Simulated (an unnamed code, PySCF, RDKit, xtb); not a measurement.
**NbOF3: which of the isomers drawn lies lowest?**

Which of a sample of isomers of NbOF3 is the most stable in the gas at 298.15 K, and what are its properties? The sample is small against all isomers, and the most stable one of this formula need not be in it. One structure proposed beforehand is put among the starts (marked given), to see whether the search confirms or beats it.

Plan: many cheap relaxations first (GFN2-xTB), then density-functional screening, relaxation at PBE0-D4/def2-SVP, vibrations and a final energy. The numbers are computed, not measured.

1 further run of the same task is left out (set aside as unsound or not needed).

## 1. Candidates

Isomers were drawn by moving bonds and hydrogen atoms under normal valences; this is a sample, not all of them. O–O, O–halogen and N–halogen bonds and N–N–N chains are not drawn. That gives 1 candidate.

| label | SMILES | spin |
| --- | --- | --- |
| c746 | [O]=[Nb]([F])([F])[F] | singlet |

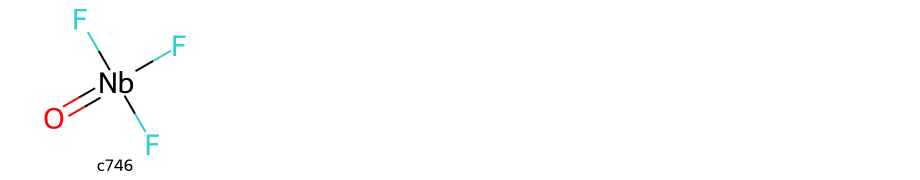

Structural formulas of the candidates.

Candidates are built by distance geometry, with a force field where one applies, in up to four conformers (letters a to d). 6 more come from a given structure, shaken or with two atoms exchanged.

## 2. Cheap relaxation of all starts

All 8 starts are relaxed the same way. One of them, c746b (drawn by moving bonds, embedded by distance geometry and UFF), in full:

start.xyz

```xyz
5
c746b
F     -0.384610    -0.309291    -1.078695
F     -3.361158     0.649738    -1.801201
F     -2.710910    -0.501719     1.169590
Nb    -2.307730    -0.670399    -0.785471
O     -2.701011    -2.390478    -1.369144
```

Launch:

```
$ xtb start.xyz --gfn 2 --opt
```

Output, shortened:

```text
* xtb version 6.7.1
[...]
          :  # basis functions                  26          :
[...]
          :  # electrons                        32          :
[...]
          :  Hamiltonian                  GFN2-xTB          :
[...]
          :  net charge                          0          :
          :  unpaired electrons                  0          :
[...]
   *** convergence criteria satisfied after 78 iterations ***
[...]
   *** GEOMETRY OPTIMIZATION CONVERGED AFTER 9 ITERATIONS ***
[...]
   *** convergence criteria satisfied after 3 iterations ***
[...]
         ::                     SUMMARY                     ::
         :::::::::::::::::::::::::::::::::::::::::::::::::::::
         :: total energy             -20.245145893615 Eh    ::
         :: gradient norm              0.000032937983 Eh/a0 ::
         :: HOMO-LUMO gap              4.333775031359 eV    ::
         ::.................................................::
         :: SCC energy               -20.288646529470 Eh    ::
         :: -> isotropic ES            0.053061439568 Eh    ::
         :: -> anisotropic ES          0.001050139343 Eh    ::
         :: -> anisotropic XC         -0.003901493992 Eh    ::
         :: -> dispersion             -0.002456678622 Eh    ::
         :: repulsion energy           0.043500635855 Eh    ::
         :: add. restraining           0.000000000000 Eh    ::
         :: total charge               0.000000000000 e     ::
         :::::::::::::::::::::::::::::::::::::::::::::::::::::
[...]
        16        2.0000           -0.5369264             -14.6105 (HOMO)
        17                         -0.3776631             -10.2767 (LUMO)
[...]
     #   Z          covCN         q      C6AA      α(0)
     1   9          0.671    -0.134    10.590     3.842
     2   9          0.671    -0.134    10.590     3.842
     3   9          0.671    -0.134    10.590     3.841
     4  41          2.747     0.569   347.059    39.422
     5   8          0.734    -0.168    17.594     5.621
[...]
     #   Z sym  total        # sym  WBO       # sym  WBO       # sym  WBO
 ---------------------------------------------------------------------------
     1   9      1.487 --     4      1.298
     2   9      1.487 --     4      1.298
     3   9      1.487 --     4      1.298
     4  41      6.352 --     5      2.459     3      1.298     2      1.298
                             1      1.298
     5   8      2.706 --     4      2.459
 ---------------------------------------------------------------------------
[...]
molecular dipole:
                 x           y           z       tot (Debye)
 q only:        0.029       0.122       0.041
   full:        0.308       1.294       0.437       3.559
molecular quadrupole (traceless):
[...]
          | TOTAL ENERGY              -20.245145893615 Eh   |
          | GRADIENT NORM               0.000032937983 Eh/α |
          | HOMO-LUMO GAP               4.333775031359 eV   |
           -------------------------------------------------
[...]
```

## 3. What the search left

3 of the 8 relaxations converged; 1 ended on a minimum already found. 2 distinct structures remain:

| label | start | SMILES after | spin | energy (kcal/mol) |
| --- | --- | --- | --- | --- |
| c746b | drawn | [O]=[Nb]([F])([F])[F] | singlet | 0.0 |
| c341 | altered | [O]=[Nb]([F])([F])[F] | triplet | 69.1 |

GFN2-xTB has no spin polarisation, so it can't rank spin states and is rough for open shells.

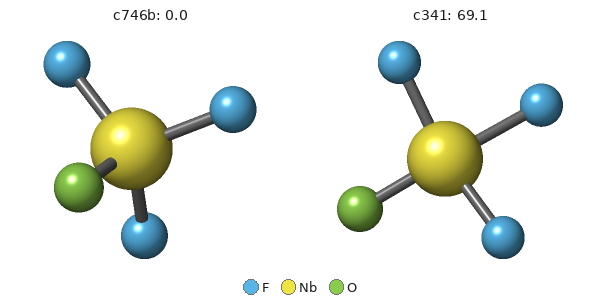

The 2 lowest minima that did not fall apart, with their GFN2-xTB energies in kcal/mol.

## 4. Second filter: single points

A choice of the minima (the low ones first, few conformers of a pattern, up to a cap) and the lowest that fell apart get a single point at r2SCAN-D4/def2-SVP on the tight-binding geometry, and one at HF/STO-3G for comparison. The first, c746b:

input.yaml

```yaml
crystal:
  periodic: [false, false, false]
  atoms:
    - symbol: F
      position_ang: [-0.526534, -0.371070, -1.062638]
    - symbol: F
      position_ang: [-3.300623, 0.515376, -1.731550]
    - symbol: F
      position_ang: [-2.688633, -0.551008, 0.991511]
    - symbol: Nb
      position_ang: [-2.289219, -0.628437, -0.767655]
    - symbol: O
      position_ang: [-2.660410, -2.187010, -1.294589]
basis:
  gaussian:
    orbitals: def2-SVP
hamiltonian:
  xc: r2scan
  dispersion: d4
scf:
  lower_state_search: "off"
output:
  orbitals: {seedname: orbitals}
```

Launch:

```
$ dft run input.yaml --threads 2 --pin off --max-ram 5220MiB --events-out events.jsonl --progress --plain --runs-dir runs
```

Output, shortened:

```text
Warning: RAYON_NUM_THREADS=2 ignored (pool sized by the plan → 2); use --threads N
Functional definition: r2SCAN
  name "r2SCAN"
[...]
864 factors; their error is unknown
[...]
mean field -11744.01822999 eV, -431.5847095708 hartree, gradient 6.7e-6 eV, S^2 0.000000; 0 other end points of the search recorded, 0 dependent functions left out
reference -11744.01825825 eV, -431.5847106092 hartree; 24, 24 occupied and 63, 63 virtual orbitals, 864 factors
Total energy: -11744.04079349 eV, -431.5855387639 hartree
Checks for a lower state left out: stability, starts, cluster_reference, orbital_swaps, neighbouring_geometries, increment
```

Run time: 1.5 s. Hardware: 2 threads of Arm Neoverse V2, shared host.

Relative energies in kcal/mol, each column from its lowest structure that stays in one piece:

| label | SMILES | spin | GFN2-xTB | HF/STO-3G | r2SCAN-D4/def2-SVP |
| --- | --- | --- | --- | --- | --- |
| c746b | [O]=[Nb]([F])([F])[F] | singlet | 0.0 | 0.0 | 0.0 |
| c341 | [O]=[Nb]([F])([F])[F] | triplet | 69.1 | 81.8 | 116.2 |

## 5. Refinement at PBE0-D4/def2-SVP

2 candidates are relaxed at PBE0-D4/def2-SVP (chosen among the lowest in one piece, with other spins of them). The first, c746b:

input.yaml

```yaml
basis:
  gaussian: {orbitals: def2-SVP}
crystal:
  periodic: [false, false, false]
  atoms:
    - {symbol: F, position_ang: [-0.526534, -0.371070, -1.062638]}
    - {symbol: F, position_ang: [-3.300623, 0.515376, -1.731550]}
    - {symbol: F, position_ang: [-2.688633, -0.551008, 0.991511]}
    - {symbol: Nb, position_ang: [-2.289219, -0.628437, -0.767655]}
    - {symbol: O, position_ang: [-2.660410, -2.187010, -1.294589]}
hamiltonian: {xc: pbe0, dispersion: d4}
scf: {lower_state_search: "off"}
relax: {f_tol: 0.003}
```

Launch:

```
$ dft run input.yaml --threads 2 --pin off --max-ram 5220MiB --events-out events.jsonl --progress --plain --runs-dir runs
```

Output, shortened:

```text
Warning: RAYON_NUM_THREADS=2 ignored (pool sized by the plan → 2); use --threads N
[...]
Functional definition: PBE0
  name "PBE0"
[...]
900 factors; integrals over basis functions are off by at most 2.2e-4 eV
[...]
mean field -11736.92012842 eV, -431.3238591491 hartree, gradient 5.2e-6 eV, S^2 0.000000; 0 other end points of the search recorded, 0 dependent functions left out
[...]
reference -11736.92018423 eV, -431.3238612002 hartree; 24, 24 occupied and 63, 63 virtual orbitals, 900 factors
relax step   1: F+E_penalty+E_count = -11737.00312841 eV  Δ(F+E_penalty+E_count) = +0.000e0 eV  max|allowed force component| = 1.872e0 eV/Å  Δτ_max = 0.0000 Å  (16 SCF iters, accepted)
[...]
relax step   4: F+E_penalty+E_count = -11737.14457491 eV  Δ(F+E_penalty+E_count) = -5.488e-5 eV  max|allowed force component| = 5.050e-3 eV/Å  Δτ_max = 0.0020 Å  (15 SCF iters, accepted)
[...]
relax step   5: F+E_penalty+E_count = -11737.14457854 eV  Δ(F+E_penalty+E_count) = -3.638e-6 eV  max|allowed force component| = 3.048e-4 eV/Å  Δτ_max = 0.0006 Å  (14 SCF iters, accepted)
Total energy: -11737.14463466 eV, -431.3321096014 hartree
Atom 0 at    -0.482239    -0.368261    -1.071650 Å, force     0.000030    -0.000056    -0.000043 eV/Å
Atom 1 at    -3.327392     0.541010    -1.757633 Å, force    -0.000037    -0.000034    -0.000053 eV/Å
Atom 2 at    -2.699872    -0.552835     1.035527 Å, force    -0.000033    -0.000071     0.000021 eV/Å
Atom 3 at    -2.293336    -0.645517    -0.773355 Å, force    -0.000033    -0.000144    -0.000031 eV/Å
Atom 4 at    -2.662581    -2.196546    -1.297810 Å, force     0.000072     0.000305     0.000106 eV/Å
Dipole moment:     0.057343     0.240822     0.081422 e Å
Checks for a lower state left out: stability, starts, cluster_reference, orbital_swaps, neighbouring_geometries, increment
```

Wall time 6.9 s (2 threads of Arm Neoverse V2, shared host).

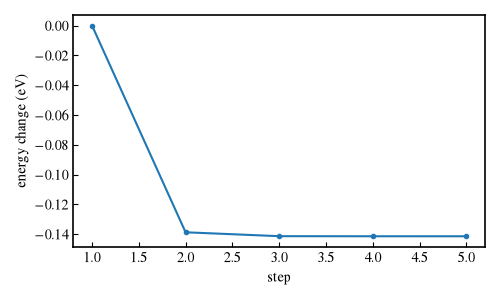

Energy along the run, all evaluated steps.

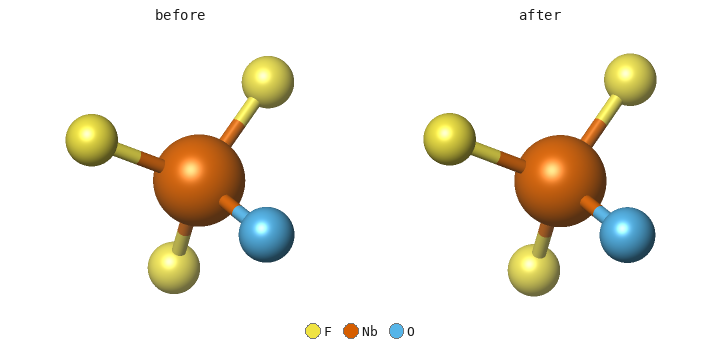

Before and after, at one scale.

After the run. Bond lengths: F1–Nb4 1.856 Å, F2–Nb4 1.856 Å, F3–Nb4 1.856 Å, Nb4–O5 1.678 Å. Angles: F1–Nb4–F2 111.3°, F1–Nb4–F3 111.3°, F1–Nb4–O5 107.6°, F2–Nb4–F3 111.3°, F2–Nb4–O5 107.6°, F3–Nb4–O5 107.6°.

## 6. After refinement

| label | spin | r2SCAN-D4/def2-SVP (kcal/mol) | PBE0-D4/def2-SVP, relaxed (kcal/mol) | time |
| --- | --- | --- | --- | --- |
| c746b | singlet | 0.0 | 0.0 | 6.9 s |
| c341 | triplet | 116.2 | 92.3 | 66 s |

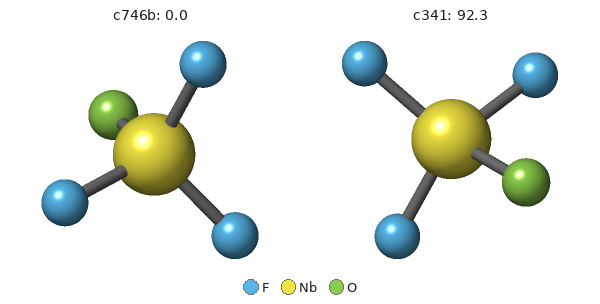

The relaxed structures, with energies at PBE0-D4/def2-SVP in kcal/mol.

## 7. Harmonic analysis of the finalists

The lowest few in one piece go on as finalists. Harmonic vibrations at PBE0-D4/def2-SVP test each finalist and give the zero-point energy and the thermal terms. The first, c746b:

input.yaml

```yaml
crystal:
  periodic: [false, false, false]
  atoms:
    - symbol: F
      position_ang: [-0.482239, -0.368261, -1.071650]
    - symbol: F
      position_ang: [-3.327392, 0.541010, -1.757633]
    - symbol: F
      position_ang: [-2.699872, -0.552835, 1.035527]
    - symbol: Nb
      position_ang: [-2.293336, -0.645517, -0.773355]
    - symbol: O
      position_ang: [-2.662581, -2.196546, -1.297810]
basis:
  gaussian:
    orbitals: def2-SVP
hamiltonian:
  xc: {name: PBE0}
  dispersion: d4
scf:
  lower_state_search: "off"
phonons: {}
```

Launch:

```
$ dft run input.yaml --threads 2 --pin off --max-ram 5220MiB --events-out events.jsonl --progress --plain --runs-dir runs
```

Output, shortened:

```text
Warning: RAYON_NUM_THREADS=2 ignored (pool sized by the plan → 2); use --threads N
[... 2 set-up lines as earlier in the session ...]
[...]
900 factors; integrals over basis functions are off by at most 2.3e-4 eV
[...]
mean field -11737.06273298 eV, -431.3290997701 hartree, gradient 8.0e-6 eV, S^2 0.000000; 0 other end points of the search recorded, 0 dependent functions left out
[...]
reference -11737.06278909 eV, -431.3291018323 hartree; 24, 24 occupied and 63, 63 virtual orbitals, 900 factors
[...]
900 factors; integrals over basis functions are off by at most 2.3e-4 eV
mean field -11737.06266288 eV, -431.3290971940 hartree, gradient 3.3e-6 eV, S^2 0.000000; 0 other end points of the search recorded, 0 dependent functions left out
[...]
reference -11737.06271900 eV, -431.3290992564 hartree; 24, 24 occupied and 63, 63 virtual orbitals, 900 factors
[...]
900 factors; integrals over basis functions are off by at most 2.3e-4 eV
[...]
mean field -11737.06271770 eV, -431.3290992088 hartree, gradient 1.3e-6 eV, S^2 0.000000; 0 other end points of the search recorded, 0 dependent functions left out
[...]
reference -11737.06277382 eV, -431.3291012710 hartree; 24, 24 occupied and 63, 63 virtual orbitals, 900 factors
Total energy: -11737.14463470 eV, -431.3321096027 hartree
Atom 0 at    -0.482239    -0.368261    -1.071650 Å, force     0.000033    -0.000058    -0.000043 eV/Å
Atom 1 at    -3.327392     0.541010    -1.757633 Å, force    -0.000024    -0.000048    -0.000039 eV/Å
Atom 2 at    -2.699872    -0.552835     1.035527 Å, force    -0.000039    -0.000073     0.000041 eV/Å
Atom 3 at    -2.293336    -0.645517    -0.773355 Å, force    -0.000038    -0.000096    -0.000060 eV/Å
Atom 4 at    -2.662581    -2.196546    -1.297810 Å, force     0.000067     0.000274     0.000101 eV/Å
Dipole moment:     0.057343     0.240820     0.081424 e Å
Vibrations: 167.89 167.90 204.43 266.13 266.13 710.98 741.16 741.21 1081.11 cm⁻¹, zero-point energy 0.269476 eV
Checks for a lower state left out: stability, starts, cluster_reference, orbital_swaps, neighbouring_geometries, increment
```

Run time: 37 s. Hardware: 2 threads of Arm Neoverse V2, shared host.

## 8. Thermal terms of the finalists

At 298.15 K and 1 atm, ideal gas, rigid rotor and harmonic oscillator:

| label | SMILES | spin | point group | lowest mode (cm⁻¹) | zero-point (kcal/mol) | G − E (kcal/mol) |
| --- | --- | --- | --- | --- | --- | --- |
| c746b | [O]=[Nb]([F])([F])[F] | singlet | C3v | 168 | 6.2 | -12.4 |
| c341 | [O]=[Nb]([F])([F])[F] | triplet | C1 | 93 | 5.1 | -15.7 |

## 9. The final energy

Single points at CCSD(T)/def2-SVP + MP2/def2-TZVPP - MP2/def2-SVP on the refined geometries decide the order.

c746b, CCSD(T)/def2-SVP:

input.yaml

```yaml
crystal:
  periodic: [false, false, false]
  atoms:
    - {symbol: F, position_ang: [-0.482239, -0.368261, -1.071650]}
    - {symbol: F, position_ang: [-3.327392, 0.541010, -1.757633]}
    - {symbol: F, position_ang: [-2.699872, -0.552835, 1.035527]}
    - {symbol: Nb, position_ang: [-2.293336, -0.645517, -0.773355]}
    - {symbol: O, position_ang: [-2.662581, -2.196546, -1.297810]}
basis:
  gaussian: {orbitals: def2-SVP}
correlation: {method: ccsd_t, frozen_orbitals: {F: 1, O: 1, Nb: 0}}
```

Launch:

```
$ dft run input.yaml --threads 2 --pin off --max-ram 5220MiB --events-out events.jsonl --progress --plain --runs-dir runs
```

Output, shortened:

```text
Warning: RAYON_NUM_THREADS=2 ignored (pool sized by the plan → 2); use --threads N
Functional definition: HF
  name "HF"
[...]
831 factors; integrals over basis functions are off by at most 8.7e-4 eV
[...]
mean field -11686.50056034 eV, -429.4709741980 hartree, gradient 3.1e-6 eV, S^2 0.000000; 0 other end points of the search recorded, 0 dependent functions left out
4 core orbitals not correlated: weight in the atoms' cores, before any rotation towards them, 1.000 or more for the frozen orbitals, at most 0.000 for the correlated occupied ones
reference -11686.50056034 eV, -429.4709741980 hartree; 20, 20 occupied and 63, 63 virtual orbitals, 831 factors
second order -29.73698600 eV of doubles, -0.00000000 eV of singles
cycle   1  -27.20222723 eV  change     2.5e0 eV  update   2.6e-1
[...]
cycle  12  -28.73068235 eV  change    1.1e-5 eV  update   8.4e-6
perturbative correction -1.05427512 eV, -0.0387438962 hartree
Total energy: -11716.28551782 eV, -430.5655511963 hartree
```

Wall time 9 s (2 threads of Arm Neoverse V2, shared host).

## 10. c746b at MP2/def2-TZVPP

Edit input.yaml of step 9 so:

```diff
@@ -9,3 +9,6 @@
 basis:
-  gaussian: {orbitals: def2-SVP}
-correlation: {method: ccsd_t, frozen_orbitals: {F: 1, O: 1, Nb: 0}}
+  gaussian:
+    orbitals: def2-TZVPP
+correlation:
+  method: mp2
+  frozen_orbitals: {F: 1, O: 1, Nb: 0}
```

Launch:

```
$ dft run input.yaml --threads 2 --pin off --max-ram 5220MiB --events-out events.jsonl --progress --plain --runs-dir runs
```

Output:

```text
Warning: RAYON_NUM_THREADS=2 ignored (pool sized by the plan → 2); use --threads N
[... 2 set-up lines as earlier in the session ...]
  exchange = exact_x
  correlation = 0
1215 factors; integrals over basis functions are off by at most 9.6e-4 eV
mean field evaluation 1: about -11689.2762 eV, gradient 7.9e1 eV
mean field evaluation 2: about -11689.4419 eV, gradient 7.9e1 eV
mean field evaluation 4: about -11699.8823 eV, gradient 1.3e1 eV
mean field evaluation 8: about -11700.1913 eV, gradient 1.0e0 eV
mean field evaluation 16: about -11700.1941 eV, gradient 2.9e-6 eV
mean field -11700.19406209 eV, -429.9742011055 hartree, gradient 2.9e-6 eV, S^2 0.000000; 0 other end points of the search recorded, 0 dependent functions left out
4 core orbitals not correlated: weight in the atoms' cores, before any rotation towards them, 1.000 or more for the frozen orbitals, at most 0.000 for the correlated occupied ones
reference -11700.19406209 eV, -429.9742011055 hartree; 20, 20 occupied and 156, 156 virtual orbitals, 1215 factors
second order -39.75978871 eV of doubles, -0.00000000 eV of singles
Total energy: -11739.95385081 eV, -431.4353463906 hartree
```

Wall time 2.6 s (2 threads of Arm Neoverse V2, shared host).

## 11. c341 at CCSD(T)/def2-SVP

input.yaml

```yaml
basis:
  gaussian: {orbitals: def2-SVP}
crystal:
  periodic: [false, false, false]
  atoms:
    - {symbol: F, position_ang: [-1.282279, 1.154650, 0.870498]}
    - {symbol: F, position_ang: [-1.195864, -1.203939, -0.818934]}
    - {symbol: F, position_ang: [1.204436, 1.249106, -0.610034]}
    - {symbol: Nb, position_ang: [-0.080567, 0.045858, -0.017656]}
    - {symbol: O, position_ang: [1.292448, -1.149053, 0.657294]}
total_charge: 0
magnetization: {spin_polarized: true, initial_magnetization: 2}
correlation: {method: ccsd_t, frozen_orbitals: {F: 1, O: 1, Nb: 0}}
scf: {omitted_lower_state_checks: [cluster_reference]}
```

Launch:

```
$ dft run input.yaml --threads 2 --pin off --max-ram 5220MiB --events-out events.jsonl --progress --plain --runs-dir runs
```

Output, shortened:

```text
Warning: RAYON_NUM_THREADS=2 ignored (pool sized by the plan → 2); use --threads N
[... 2 set-up lines as earlier in the session ...]
[...]
831 factors; integrals over basis functions are off by at most 5.7e-4 eV
[...]
mean field -11684.46024859 eV, -429.3959941239 hartree, gradient 3.4e-6 eV, S^2 2.009535; 12 other end points of the search recorded, 0 dependent functions left out
4 core orbitals not correlated: weight in the atoms' cores, before any rotation towards them, 1.000 or more for the frozen orbitals, at most 0.000 for the correlated occupied ones
reference -11684.46024859 eV, -429.3959941239 hartree; 21, 19 occupied and 62, 64 virtual orbitals, 831 factors
second order -26.56813038 eV of doubles, -0.00000000 eV of singles
cycle   1  -25.70472032 eV  change    8.6e-1 eV  update   2.0e-1
[...]
cycle  30  -26.76353219 eV  change    8.2e-6 eV  update   4.6e-5
perturbative correction -0.77275323 eV, -0.0283981576 hartree
Total energy: -11711.99653401 eV, -430.4079339483 hartree
Checks for a lower state left out: cluster_reference
```

It took 66 s on 2 threads of Arm Neoverse V2, shared host; peak memory 0.84 GiB.

## 12. The ranking

Energies in kcal/mol from c746b; G adds the thermal terms to the CCSD(T)/def2-SVP + MP2/def2-TZVPP - MP2/def2-SVP energy. The columns left of the relaxed level are at the tight-binding geometries.

| label | SMILES | spin | HF/STO-3G | r2SCAN-D4/def2-SVP | PBE0-D4/def2-SVP | HF/def2-SVP | MP2/def2-SVP | CCSD(T)/def2-SVP + MP2/def2-TZVPP - MP2/def2-SVP | G | share at equilibrium | T1 |
| --- | --- | --- | --- | --- | --- | --- | --- | --- | --- | --- | --- |
| c746b | [O]=[Nb]([F])([F])[F] | singlet | 0.0 | 0.0 | 0.0 | 0.0 | 0.0 | 0.0 | 0.0 | 100.0 % | 0.022 |
| c341 | [O]=[Nb]([F])([F])[F] | triplet | 81.8 | 116.2 | 92.3 | 47.1 | 120.1 | 99.6 | 96.3 | < 0.1 % | 0.025 |

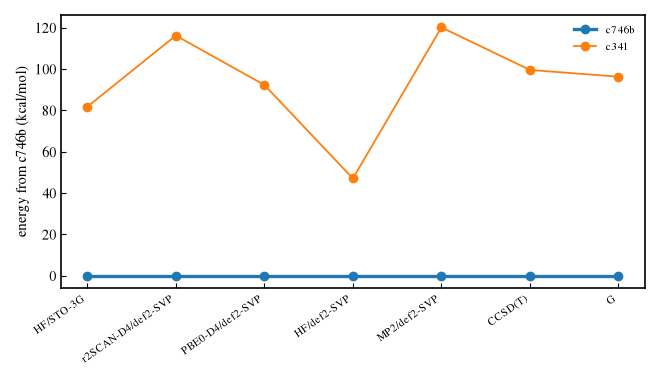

The finalists at each level, measured from c746b.

Lowest found: c746b, `[O]=[Nb]([F])([F])[F]`, a singlet of point group C3v. Bond lengths: F1–Nb4 1.856 Å, F2–Nb4 1.856 Å, F3–Nb4 1.856 Å, Nb4–O5 1.678 Å. Angles: F1–Nb4–F2 111.3°, F1–Nb4–F3 111.3°, F1–Nb4–O5 107.6°, F2–Nb4–F3 111.3°, F2–Nb4–O5 107.6°, F3–Nb4–O5 107.6°.

```xyz
5

F    -0.4822   -0.3683   -1.0716
F    -3.3274    0.5410   -1.7576
F    -2.6999   -0.5528    1.0355
Nb   -2.2933   -0.6455   -0.7734
O    -2.6626   -2.1965   -1.2978
```

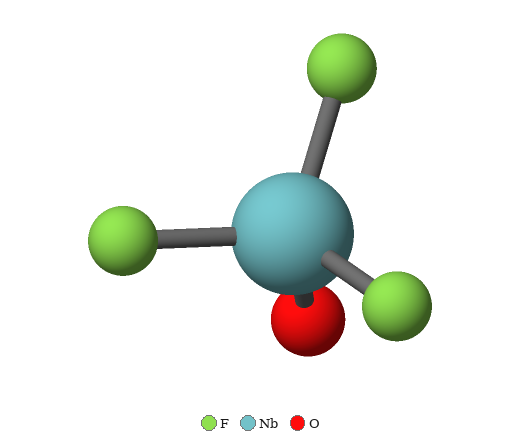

The lowest structure found, seen from a chosen angle (fluorine green, niobium teal, oxygen red).

(Continued in part 2 of 2.)
